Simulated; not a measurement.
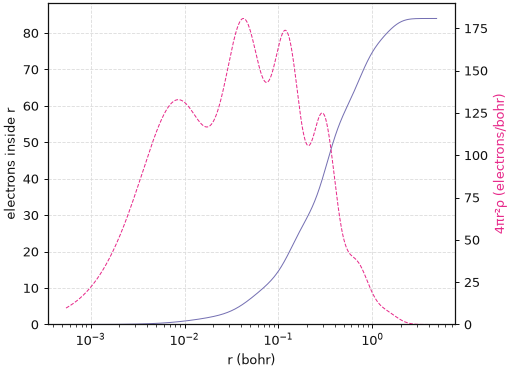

The uranium ion U⁸⁺; electrons: [Xe] 4f14 5d10 6s1 6p5 (high spin). Computed with the in-house radial solver: scalar-relativistic Kohn-Sham, PBEsol, spin-polarised, spherical densities, finite nucleus.

```
Z 92
configuration [Xe] 4f14 5d10 6s1 6p5
relativity scalar-relativistic
functional pbe_sol,pbe_sol
spin polarised
nucleus finite rms 5.8571 fm
c 137.035999084
```

The plot shows the number of electrons inside radius r (solid) and the radial density 4πr²ρ (dashed).

Q: Describe it and give its main numbers.

Answer: The count levels off at 84 electrons. Half of them lie within 0.310 bohr, 90 % within 1.05 bohr and 99 % within 2.04 bohr. The radial density has minima at 0.0173, 0.0749 and 0.209 bohr, where the count stands at 1.8, 10.9 and 30.1; these part the shells that the density resolves.

Timing: the run behind this took 0.31 s of wall time on one thread (processor not recorded).
